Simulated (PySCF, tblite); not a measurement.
**Ga₃GeH₆N₃O₂, a cluster model of a defect (gallium nitride ring): infrared bands, NMR shifts, core binding energies and electronic excitations**

Wanted: the infrared bands, NMR shifts, core binding energies and electronic excitations for `[OH][Ge][O][Ga]1[NH][GaH][NH][GaH][NH]1`. It is drawn as: twofold germanium.

Programs: tblite 0.8.0 and PySCF 2.14.0. All values are calculated, for the isolated system unless a continuum is named. Atoms count from 0, parts from 1.

## Step 1: Starting point

15 atoms, charge 0, multiplicity 1; geometry: distance geometry start.

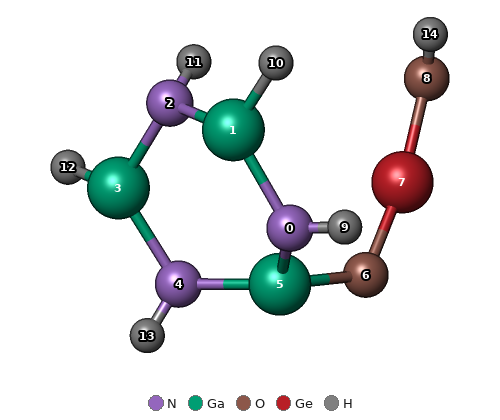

The starting geometry (nitrogen purple, gallium teal, oxygen brown, germanium red, hydrogen grey), atoms numbered.

## Step 2: Geometry optimisation with GFN2-xTB

What the job is given:

```
{"job": {"kind": "relax", "xc": "GFN2-xTB", "basis": "xTB"}, "charge": 0, "multiplicity": 1}
N     -0.096384    -1.612170     2.793917
Ga     1.258301    -0.284480     2.386918
N      0.595355     1.416035     1.697509
Ga    -1.048543     2.049778     2.433449
N     -2.399526     0.697208     2.765804
Ga    -1.910759    -1.109986     2.388070
O     -2.636753    -1.831801     0.776597
Ge    -1.935483    -1.578250    -0.903838
O     -0.984354    -1.139972    -2.490648
H      0.171224    -2.575233     2.568523
H      2.546024    -0.810553     1.782800
H      0.711985     1.533206     0.697449
H     -1.567651     3.389492     1.904780
H     -2.966966     0.823205     3.621842
H     -0.029349    -1.187735    -2.582397
```

Method: GFN2-xTB geometry optimisation, gas phase.

The run is started by

```
$ OMP_NUM_THREADS=1 python cluster_run.py task.json out
```

The driver reads the jobs from task.json and runs them one after another.

Log:

```text
step      E/eV     max force
  0    -695.25854    2.158
  1    -695.50354    1.844
  2    -696.06352    1.814
  3    -696.22486    1.408
  4    -696.61561    1.525
  5    -696.71147    0.908
  6    -696.82868    0.899
  7    -696.90706    0.701
  8    -696.98654    0.733
  9    -697.03698    0.530
 10    -697.07654    0.526
 11    -697.11534    0.565
 12    -697.14710    0.940
 13    -697.16801    0.540
 14    -697.19825    0.395
 15    -697.22210    0.353
 16    -697.25188    0.544
 17    -697.26970    0.604
 18    -697.29627    0.451
 19    -697.32137    0.431
 20    -697.34423    0.379
 21    -697.35903    0.485
 22    -697.37276    0.527
 23    -697.39111    0.309
 24    -697.40730    0.296
 25    -697.41453    0.294
 26    -697.42948    0.228
 27    -697.43784    0.234
 28    -697.44560    0.227
 29    -697.45262    0.237
 30    -697.46393    0.283
 31    -697.47921    0.455
 32    -697.49186    0.427
 33    -697.50563    0.330
 34    -697.51346    0.229
 35    -697.52106    0.215
 36    -697.52760    0.265
 37    -697.54428    0.415
 38    -697.56143    0.497
 39    -697.58247    0.469
 40    -697.59849    0.318
 41    -697.61372    0.401
 42    -697.63584    0.713
 43    -697.66248    0.578
 44    -697.70829    0.414
 45    -697.74084    0.402
 46    -697.75472    0.506
 47    -697.78432    0.593
 48    -697.82139    0.471
 49    -697.85594    0.778
 50    -697.89087    0.634
 51    -697.92438    0.548
 52    -697.98542    0.694
 53    -698.03201    0.805
 54    -698.08861    1.118
 55    -698.14477    0.575
 56    -698.19109    0.437
 57    -698.20317    0.399
 58    -698.22742    0.261
 59    -698.23515    0.189
 60    -698.24541    0.229
 61    -698.25324    0.237
 62    -698.26193    0.226
 63    -698.26830    0.192
 64    -698.27395    0.220
 65    -698.27827    0.161
 66    -698.28094    0.122
 67    -698.28304    0.137
 68    -698.28548    0.171
 69    -698.28805    0.164
 70    -698.29013    0.123
 71    -698.29167    0.103
 72    -698.29306    0.127
 73    -698.29459    0.152
 74    -698.29631    0.141
 75    -698.29820    0.086
 76    -698.30042    0.154
 77    -698.30295    0.195
 78    -698.30510    0.151
 79    -698.30641    0.076
 80    -698.30713    0.081
 81    -698.30778    0.073
 82    -698.30853    0.091
 83    -698.30920    0.073
 84    -698.30963    0.051
 85    -698.30991    0.055
 86    -698.31016    0.047
 87    -698.31044    0.050
 88    -698.31071    0.036
 89    -698.31093    0.030
 90    -698.31111    0.035
 91    -698.31130    0.037
 92    -698.31152    0.036
 93    -698.31176    0.039
 94    -698.31202    0.042
 95    -698.31227    0.035
 96    -698.31250    0.037
 97    -698.31274    0.043
 98    -698.31308    0.064
 99    -698.31355    0.075
100    -698.31410    0.069
101    -698.31454    0.063
102    -698.31485    0.044
103    -698.31515    0.048
104    -698.31561    0.070
105    -698.31626    0.078
106    -698.31693    0.079
107    -698.31736    0.048
108    -698.31760    0.041
109    -698.31781    0.043
110    -698.31805    0.049
111    -698.31832    0.051
112    -698.31854    0.036
113    -698.31867    0.023
114    -698.31873    0.020
115    -698.31876    0.013
116    -698.31879    0.015
117    -698.31882    0.018
118    -698.31887    0.016
119    -698.31892    0.017
120    -698.31896    0.013
121    -698.31899    0.010
122    -698.31900    0.009
123    -698.31901    0.005
```

Hardware: 1 thread of Arm Neoverse V1, shared host.

Along the way:

```tsv
step	energy from step 0 (eV)	largest force (eV/Å)
0	0.0000	2.1581
5	-1.4529	0.9075
10	-1.8180	0.5253
15	-1.9636	0.3525
20	-2.0857	0.3793
25	-2.1560	0.2935
30	-2.2054	0.2830
35	-2.2625	0.2153
40	-2.3399	0.3188
45	-2.4823	0.4023
50	-2.6323	0.6343
55	-2.8862	0.5745
60	-2.9869	0.2289
65	-3.0197	0.1606
70	-3.0316	0.1230
75	-3.0397	0.0862
80	-3.0486	0.0810
85	-3.0514	0.0553
90	-3.0526	0.0352
95	-3.0537	0.0354
100	-3.0556	0.0695
105	-3.0577	0.0774
110	-3.0595	0.0498
115	-3.0602	0.0134
120	-3.0604	0.0128
123	-3.0605	0.0054
```

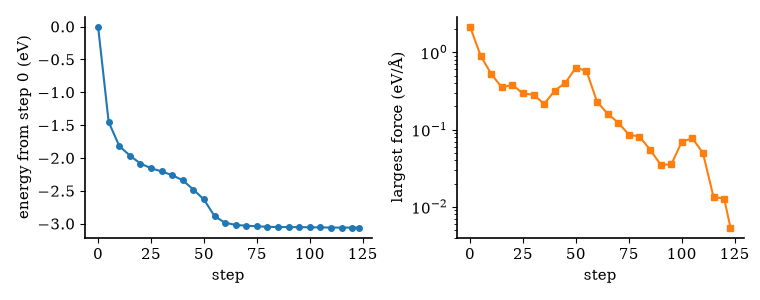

Energy and force, step by step.

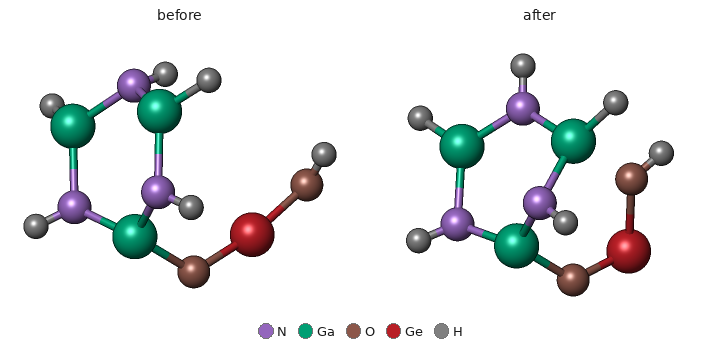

The geometry before (left) and after (right).

Close pairs (by a distance rule), those that changed most:

```tsv
bond	before (Å)	after (Å)	change (Å)
Ga1–O8	5.436	2.111	-3.326
O6–Ge7	1.838	1.684	-0.155
N2–Ga3	1.909	1.827	-0.082
Ge7–O8	1.901	1.981	+0.080
Ga1–N2	1.951	1.872	-0.079
N0–Ga5	1.926	1.847	-0.079
Ga3–N4	1.940	1.868	-0.072
Ga5–O6	1.909	1.854	-0.055
```

## Step 3: Infrared spectrum: GFN2-xTB

What the job is given:

```
{"job": {"kind": "ir", "xc": "GFN2-xTB", "basis": "xTB"}, "charge": 0, "multiplicity": 1}
N      0.547992    -1.399310     1.244976
Ga     1.464625    -0.408673    -0.100905
N      1.023610     1.408001    -0.011485
Ga    -0.502267     2.012490     0.790935
N     -1.848098     0.791373     1.223054
Ga    -1.195794    -0.913872     0.878964
O     -1.917421    -1.592806    -0.688074
Ge    -1.378098    -1.439720    -2.275794
O      0.510245    -0.976757    -1.895542
H      0.742947    -2.399526     1.238668
H      2.897366    -0.803198    -0.518530
H      1.752400     2.094905    -0.191098
H     -0.834469     3.526377     0.867331
H     -2.355798     0.950690     2.089687
H      1.092759    -0.849974    -2.652186
```

Level: GFN2-xTB harmonic vibrations, gas phase.

Log:

```text
mode    cm-1     km/mol
  1      29.0      2.40
  2      58.1      8.24
  3      80.4      3.29
  4     119.7      4.15
  5     125.3     11.50
  6     129.1      8.40
  7     142.4      2.38
  8     162.2     13.86
  9     188.2      6.81
 10     199.3      5.45
 11     215.2     15.70
 12     249.0     23.05
 13     270.2      1.39
 14     294.8     21.37
 15     300.1    265.95
 16     313.8     12.14
 17     366.0     95.98
 18     372.6    121.21
 19     423.1     87.33
 20     437.6     22.21
 21     476.4     53.45
 22     497.1     50.05
 23     526.9     10.18
 24     534.5    194.74
 25     559.3    253.82
 26     589.1    167.87
 27     606.5    241.08
 28     642.6     64.83
 29     682.7    334.76
 30     789.7    154.76
 31     854.5     21.70
 32     882.7     65.13
 33     915.9     58.55
 34    1662.1    607.44
 35    1700.6    492.34
 36    3281.6      2.09
 37    3303.1      3.76
 38    3305.9      4.78
 39    3509.0     29.87
```

The strongest bands and the atoms that carry them:

```tsv
cm⁻¹	km/mol	atoms
300	265.9	H12 24 %, N4 24 %, O8 14 %
559	253.8	N4 39 %, N0 19 %
606	241.1	N0 32 %, N4 20 %, Ga5 15 %, H10 13 %
683	334.8	O6 80 %, Ge7 13 %
1662	607.4	H12 98 %
1701	492.3	H10 98 %
```

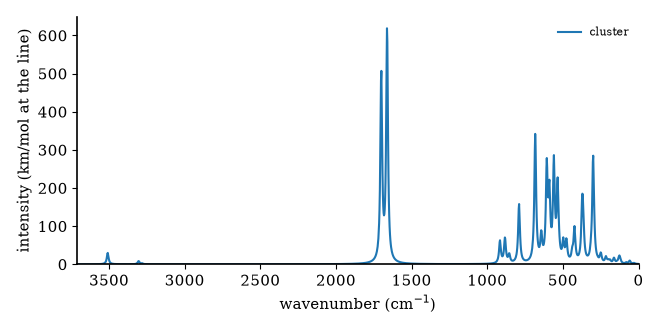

Infrared spectrum, unscaled, lines 14 cm⁻¹ wide.

## Step 4: Nuclear shieldings: PBE0/pcSseg-1

Same as in step 3 but for these lines:

```diff
@@ -1,2 +1,2 @@
-{"job": {"kind": "ir", "xc": "GFN2-xTB", "basis": "xTB"}, "charge": 0, "multiplicity": 1}
+{"job": {"kind": "nmr", "xc": "PBE0", "basis": "pcSseg-1"}, "charge": 0, "multiplicity": 1}
 N      0.547992    -1.399310     1.244976
```

Level: GIAO PBE0/pcSseg-1 NMR shielding, non-relativistic, gas phase.

Log:

```text
coarse grid: 70216 points
cycle   1  E = -8167.2878439030  dE = -1.252e+00  |g| = 2.241e+00  |ddm| = 4.430e+00
cycle   2  E = -8165.8444721870  dE =  1.443e+00  |g| = 3.451e+00  |ddm| = 3.154e+00
cycle   3  E = -8167.7372673242  dE = -1.893e+00  |g| = 7.549e-01  |ddm| = 2.465e+00
cycle   4  E = -8167.8398268123  dE = -1.026e-01  |g| = 2.120e-01  |ddm| = 5.737e-01
cycle   5  E = -8167.8446961154  dE = -4.869e-03  |g| = 1.144e-01  |ddm| = 2.073e-01
cycle   6  E = -8167.8473099888  dE = -2.614e-03  |g| = 1.989e-02  |ddm| = 8.974e-02
cycle   7  E = -8167.8473685613  dE = -5.857e-05  |g| = 5.857e-03  |ddm| = 1.613e-02
cycle   8  E = -8167.8473734204  dE = -4.859e-06  |g| = 2.862e-03  |ddm| = 5.607e-03
final grid: 140536 points
cycle   9  E = -8167.8473982165  dE =  4.533e-06  |g| = 5.432e-03  |ddm| = 6.271e-03
cycle  10  E = -8167.8473797020  dE =  1.851e-05  |g| = 1.067e-02  |ddm| = 1.112e-02
cycle  11  E = -8167.8474045651  dE = -2.486e-05  |g| = 5.578e-04  |ddm| = 7.465e-03
cycle  12  E = -8167.8474046243  dE = -5.925e-08  |g| = 1.066e-04  |ddm| = 4.301e-04
cycle  13  E = -8167.8474046262  dE = -1.892e-09  |g| = 2.289e-05  |ddm| = 7.537e-05
cycle  14  E = -8167.8474046263  dE = -1.019e-10  |g| = 9.305e-06  |ddm| = 2.313e-05
converged SCF energy = -8167.8474046263

GIAO shielding tensors (ppm)
atom      isotropic    diamagn.    paramagn.     s11        s22        s33       span
  0 N      171.853     327.382    -155.529     78.711    208.905    227.941    149.230
  1 Ga    1423.068    2640.892   -1217.824   1253.957   1484.374   1530.872    276.916
  2 N      177.783     330.959    -153.176     74.986    224.976    233.388    158.402
  3 Ga    1302.764    2641.022   -1338.259   1189.469   1281.465   1437.357    247.888
  4 N      188.707     329.576    -140.869    117.918    203.436    244.768    126.850
  5 Ga    1398.298    2645.890   -1247.593   1144.538   1260.611   1789.743    645.205
  6 O       -9.174     412.040    -421.214   -254.162     58.239    168.400    422.562
  7 Ge    1178.860    2753.912   -1575.052    626.451   1085.885   1824.243   1197.792
  8 O      111.567     399.348    -287.782   -108.627    175.252    268.074    376.701
  9 H       28.832      31.772      -2.940     22.353     25.065     39.079     16.725
 10 H       26.878      29.401      -2.523     19.612     21.005     40.017     20.405
 11 H       28.493      31.270      -2.778     21.976     25.599     37.903     15.927
 12 H       25.931      27.978      -2.047     19.148     19.552     39.093     19.944
 13 H       29.094      29.814      -0.719     21.508     25.180     40.595     19.087
 14 H       26.786      33.136      -6.350     22.529     25.336     32.494      9.965
```

Wall time 3.3 min (1 thread of Arm Neoverse V1, shared host); peak memory 1.5 GiB.

The references, computed at this level on geometries of the same kind, shield at (ppm): 1H TMS 31.72, 15N NH3 267.7, 17O H2O 336.1, 73Ge GeMe4 1331. Their shielding less the atom's gives the shift. The references are single molecules in the gas phase, so shifts against H2O, NH3, PH3, H3PO4 or CFCl3 are not on the usual liquid scales and can be off by tens of ppm.

```tsv
atoms	environment	σ (ppm)	δ (ppm)
H12	hydrogen on a Ga bonded to 2 N	25.93	5.79
H14		26.79	4.93
H10		26.88	4.84
H11	hydrogen on a nitrogen bonded to 2 Ga	28.49	3.22
H9	hydrogen on a nitrogen bonded to 2 Ga	28.83	2.88
H13	hydrogen on a nitrogen bonded to 2 Ga	29.09	2.62
N0	nitrogen bonded to 2 Ga, H	171.9	95.9
N2	nitrogen bonded to 2 Ga, H	177.8	89.9
N4	nitrogen bonded to 2 Ga, H	188.7	79.0
Ga3	Ga bonded to 2 N, H	1303	–
Ga5	Ga bonded to 2 N, O	1398	–
Ga1		1423	–
O6	oxygen bonded to Ga, Ge	-9.2	345.3
O8		111.6	224.5
Ge7	germanium bonded to 2 O	1179	152
```

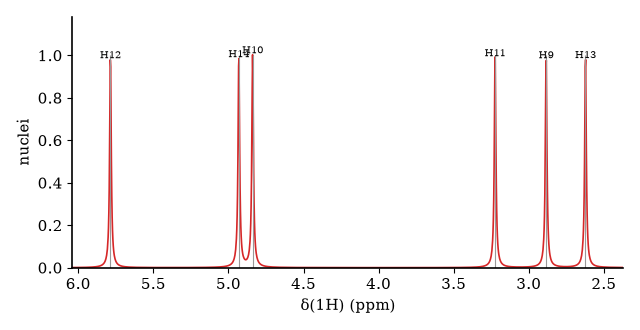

1H lines at the computed shifts, without couplings. Lines are broadened to a width of 0.01 ppm (Lorentzian).

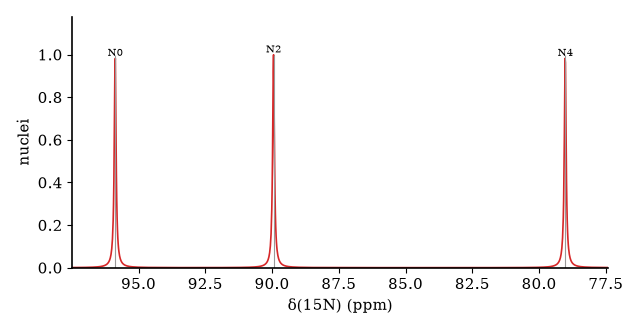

15N lines at the computed shifts, without couplings. Lines are broadened to a width of 0.08 ppm (Lorentzian).

Charges from the same density, by scheme (e):

```tsv
atoms	Mulliken	IAO	Hirshfeld	ESP fit
N0	-0.91	-0.86	-0.41	-1.13
Ga1	0.94	0.70	0.37	0.91
N2	-0.99	-0.86	-0.42	-0.98
Ga3	0.81	0.71	0.42	0.86
N4	-0.95	-0.86	-0.41	-0.95
Ga5	1.16	0.95	0.54	1.12
O6	-0.88	-0.76	-0.37	-0.48
Ge7	0.90	0.82	0.43	0.33
O8	-0.73	-0.68	-0.28	-0.50
```

Mulliken charges:

N0 -0.91; Ga1 0.94; N2 -0.99; Ga3 0.81; N4 -0.95; Ga5 1.16; O6 -0.88; Ge7 0.90; O8 -0.73; H9 0.19; H10 -0.12; H11 0.21; H12 -0.11; H13 0.21; H14 0.27

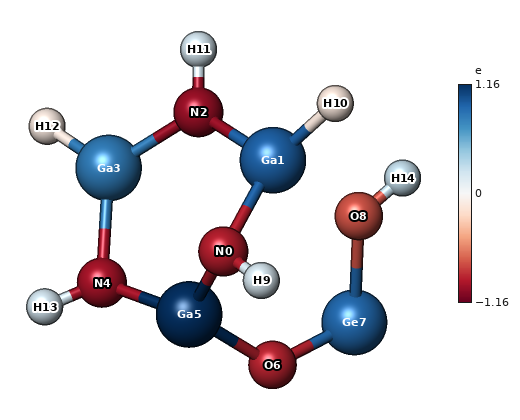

Mulliken charges, as colours on the atoms.

Mayer bond orders: N0–Ga1 0.73, Ga1–N2 0.74, N2–Ga3 1.01, Ga3–N4 0.85, N4–Ga5 0.90, Ga5–O6 0.58, O6–Ge7 1.13, Ge7–O8 0.58, Ga5–N0 1.03.

Ring of atoms N0, Ga1, N2, Ga3, N4, Ga5: NICS(0) -2.1, NICS(1) -0.4, NICS(1)zz 4.8 ppm (means of both faces).

Orbitals, density, ELF and potential are computed afterwards from the orbital file.

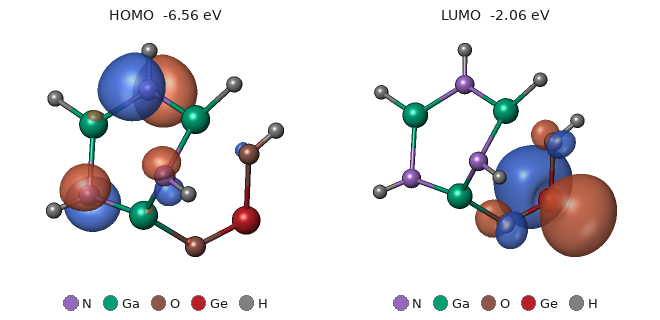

Frontier orbitals at PBE0/pcSseg-1; each surface holds 70 % of the orbital's density, blue and red mark the sign.

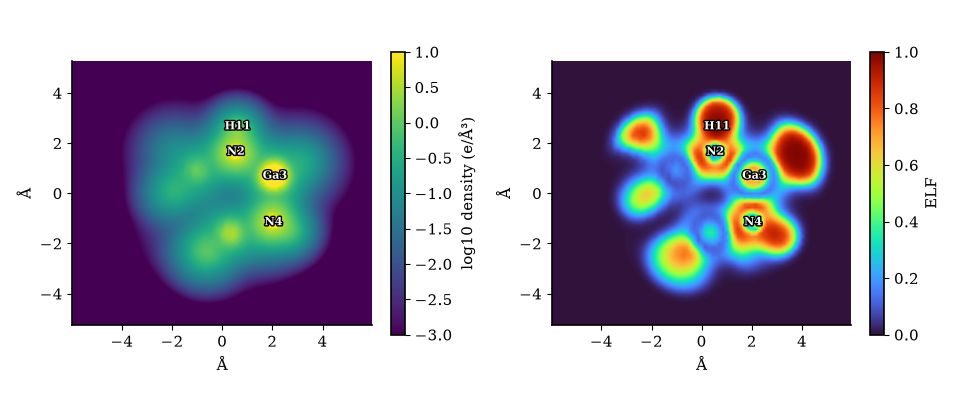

Density (left) and ELF (right) in a plane through or near 4 of the atoms.

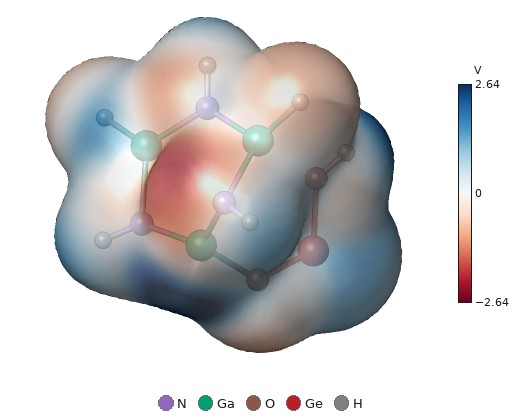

Electrostatic potential on the surface of density 0.002 e/bohr³; red is low, blue high. It runs from -1.75 V near N0 to 2.64 V near Ga5.

## Step 5: Core holes by ΔSCF: SCAN, X2C

Same as in step 4 but for these lines:

```diff
@@ -1,2 +1,2 @@
-{"job": {"kind": "nmr", "xc": "PBE0", "basis": "pcSseg-1"}, "charge": 0, "multiplicity": 1}
+{"job": {"kind": "xps", "holes": 2}, "charge": 0, "multiplicity": 1}
 N      0.547992    -1.399310     1.244976
```

Method: delta-SCF UKS SCAN, pcX-2 on the ionised atom, pcseg-1 elsewhere, spin-free X2C.

Log:

```text
ground state, core basis on atom 4 (N), 239 functions
  cycle   1  E = -8231.19414975  |g| = 1.34e+00
  cycle   2  E = -8228.88195029  |g| = 3.26e+00
  cycle   3  E = -8231.50344420  |g| = 5.76e-01
  cycle   4  E = -8231.56429935  |g| = 3.02e-01
  cycle   5  E = -8231.58190772  |g| = 9.28e-02
  cycle   6  E = -8231.58441653  |g| = 2.07e-02
  cycle   7  E = -8231.58446278  |g| = 1.59e-02
  cycle   8  E = -8231.58452140  |g| = 4.17e-03
  cycle   9  E = -8231.58452610  |g| = 1.70e-03
  cycle  10  E = -8231.58452632  |g| = 6.13e-04
  cycle  11  E = -8231.58452273  |g| = 1.44e-04
  E(ground) = -8232.50449915 Eh
hole in N 1s of atom 4
  cycle   1  E = -8216.01935252  |g| = 1.87e+00
  cycle   2  E = -8212.93165233  |g| = 2.79e+00
  cycle   3  E = -8216.38481271  |g| = 8.06e-01
  cycle   4  E = -8216.40815472  |g| = 8.27e-01
  cycle   5  E = -8216.72249697  |g| = 3.13e-01
  cycle   6  E = -8216.75525936  |g| = 1.82e-01
  cycle   7  E = -8216.76825567  |g| = 3.37e-02
  cycle   8  E = -8216.76865789  |g| = 1.92e-02
  cycle   9  E = -8216.76881796  |g| = 8.36e-03
  cycle  10  E = -8216.76884426  |g| = 2.41e-03
  cycle  11  E = -8216.76884776  |g| = 9.52e-04
  cycle  12  E = -8216.76884895  |g| = 8.60e-04
  cycle  13  E = -8216.76884929  |g| = 2.57e-04
  E(ion) = -8217.68837051 Eh   <S^2> = 0.7699   hole on atom = 1.000   binding energy = 403.167 eV
ground state, core basis on atom 6 (O), 239 functions
  cycle   1  E = -8231.59939902  |g| = 1.31e-01
  cycle   2  E = -8231.58490137  |g| = 2.86e-01
  cycle   3  E = -8231.60055240  |g| = 5.69e-02
  cycle   4  E = -8231.60103459  |g| = 2.62e-02
  cycle   5  E = -8231.60118591  |g| = 5.83e-03
  cycle   6  E = -8231.60119484  |g| = 1.57e-03
  cycle   7  E = -8231.60119640  |g| = 7.54e-04
  cycle   8  E = -8231.60119863  |g| = 1.91e-04
  E(ground) = -8232.52162448 Eh
hole in O 1s of atom 6
  cycle   1  E = -8210.99539683  |g| = 2.24e+00
  cycle   2  E = -8208.56082055  |g| = 2.70e+00
  cycle   3  E = -8211.01206557  |g| = 1.22e+00
  cycle   4  E = -8211.71883585  |g| = 5.51e-01
  cycle   5  E = -8210.69763903  |g| = 1.04e+00
  cycle   6  E = -8211.83720389  |g| = 2.35e-01
  cycle   7  E = -8211.86215691  |g| = 9.52e-02
  cycle   8  E = -8211.86469046  |g| = 9.00e-02
  cycle   9  E = -8211.86806565  |g| = 1.77e-02
  cycle  10  E = -8211.86820254  |g| = 4.91e-03
  cycle  11  E = -8211.86820938  |g| = 2.76e-03
  cycle  12  E = -8211.86821225  |g| = 1.10e-03
  cycle  13  E = -8211.86821591  |g| = 3.47e-04
  E(ion) = -8212.79082675 Eh   <S^2> = 0.7669   hole on atom = 1.000   binding energy = 536.902 eV
```

Wall time 51 s (1 thread of Arm Neoverse V1, shared host); peak memory 0.83 GiB.

The holes in one table. −ε is the ground-state orbital energy:

```tsv
hole	stands for	environment	ΔSCF (eV)	−ε (eV)	⟨S²⟩
N1s on N4	N4	nitrogen bonded to 2 Ga, H	403.17	385.4	0.770
O1s on O6	O6	oxygen bonded to Ga, Ge	536.90	516.7	0.767
```

[end of part 1 of 2]
